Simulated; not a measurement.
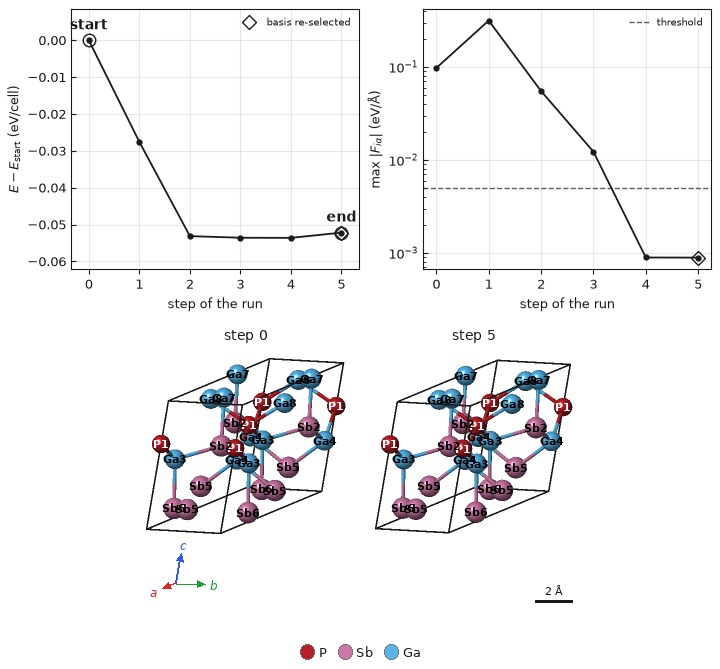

First and last geometry of a relaxation of a crystal of Ga4Sb3P (a generated structure, set up in Cm), with the history of the run. A ball-and-stick model of the conventional cell (2 times the calculation's cell), seen slightly off an axis. Lengths and directions refer to the drawn axes.

Method: DFT, r2SCAN, plane waves, PAW. Set-up: plane-wave cutoff 500 eV; k-point mesh 6 × 6 × 4; occupations fermi dirac; smearing width 0.02 eV; no spin polarisation; cell and atoms relaxed; force threshold 0.005 eV/Å.

Q: Did the run converge, and what did it change?

A: It converged. The atom that moves furthest relative to the cell is Ga8 (0.009 Å roughly along [1 0 2]). By element the largest moves are Ga 0.009 Å, Sb 0.004 Å, P 0.001 Å. Cell: a 15.830 → 15.654 Å (−1.1 %), b 4.264 → 4.208 Å (−1.3 %), c 7.368 → 7.277 Å (−1.2 %). Volume −3.6 %. Some distances before and after: Sb6–Ga8 2.698 → 2.663 Å, Sb5–Ga8 2.715 → 2.680 Å, Ga3–Sb6 2.677 → 2.643 Å, Sb2–Ga4 2.703 → 2.669 Å. The space group stays Cm (No. 8). The energy falls by 52.2 meV per cell of the calculation in 4 accepted moves (5 points after the start). Largest force component: 0.098 eV/Å at the start, 0.00089 eV/Å at the end. The pressure goes from −2.00 to −0.01 GPa. At 1 point the geometry stayed and the basis and grid were re-selected for the new cell (energy shift of 1.4 meV per cell of the calculation at most each time). The run took 2.8 min on 4 threads of Arm Neoverse V2, with other jobs on the host, peak memory 1.6 GiB.

| step | E − E(0), meV/atom | largest force component, eV/Å | pressure, GPa | volume, Å³/atom | note |
| --- | --- | --- | --- | --- | --- |
| 0 | 0.00 | 0.0978 | -2.00 | 27.536 |  |
| 1 | -3.45 | 0.3154 | 1.22 | 26.054 |  |
| 2 | -6.64 | 0.0551 | -0.01 | 26.542 |  |
| 3 | -6.70 | 0.0123 | -0.01 | 26.555 |  |
| 4 | -6.70 | 0.0009 | 0.00 | 26.546 |  |
| 5 | -6.52 | 0.0009 | -0.01 | 26.546 | same geometry, new basis |
